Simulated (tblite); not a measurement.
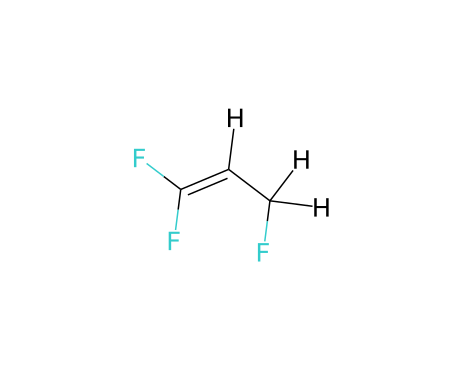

The picture comes from a calculation with tblite.

2D structure.

**Write the SMILES.**

FCC=C(F)F

**Give the formula, hydrogens included.**

C3H3F3.

**An optimisation with GFN2-xTB gave a structure of which point group?**

C1. Other conformers may differ.

Cost: the GFN2-xTB harmonic vibrations run behind this (9 atoms in its input) took 0.23 s of wall time on one thread of Arm Neoverse N1, with a peak memory of 0.18 GiB. The host was shared, so the time is rough.
